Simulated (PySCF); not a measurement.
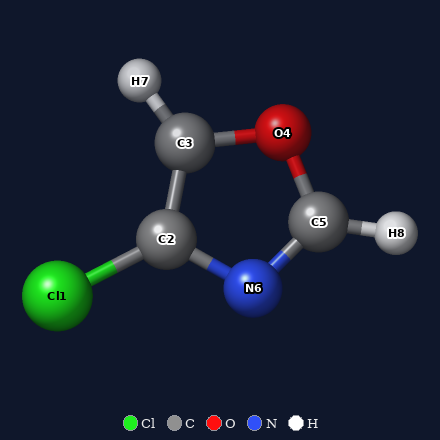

C₃H₂ClNO, SMILES Clc1cocn1. Vertical core-electron binding energies by ΔSCF (SCAN, pcX-2 on the ionised atom, pcseg-1 elsewhere, spin-free X2C; PySCF, at a GFN2-xTB geometry (no frequency check)), gas phase, against the vacuum level. One atom of each kind was ionised; within a panel, areas follow the number of like atoms and 2j + 1 (2p levels are split by first-order spin-orbit coupling, an approximation), each panel is scaled alone, Gaussians of 1.0 eV full width. Only the regions named are shown. Lines closer than the width merge in the curve.

**Predict the C 1s, Cl 2p and O 1s photoelectron lines.**

| level | atoms | binding energy (eV) |
| --- | --- | --- |
| C 1s | C5 | 293.3 |
| C 1s | C2 | 293.0 |
| C 1s | C3 | 292.3 |
| Cl 2p1/2 | Cl1 | 208.6 |
| Cl 2p3/2 | Cl1 | 206.9 |
| O 1s | O4 | 541.1 |

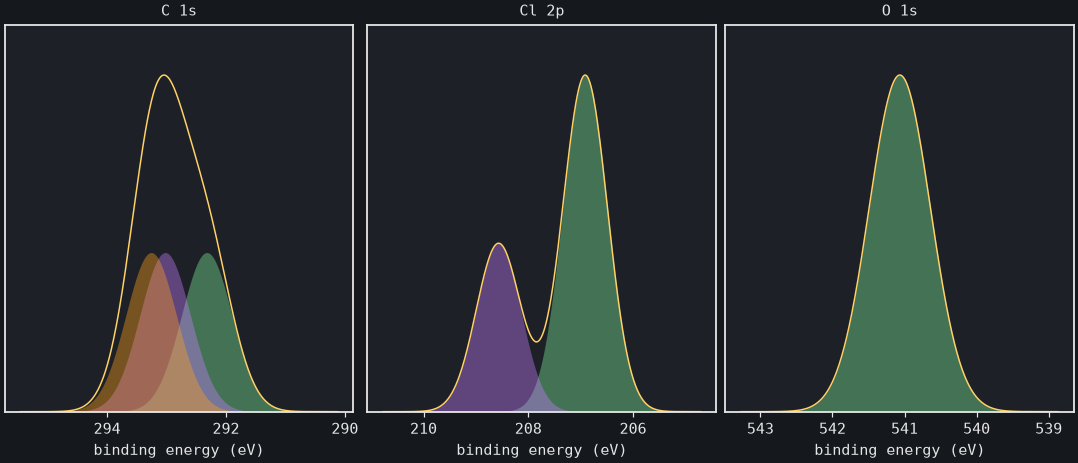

Note: the tight-binding geometry is rougher than a DFT one and adds to the error.

Timing: the PySCF run behind this (8 atoms in its input) took 73 s (wall time) on one thread of Arm Neoverse N1, with a peak memory of 0.51 GiB. The host was shared with other jobs.
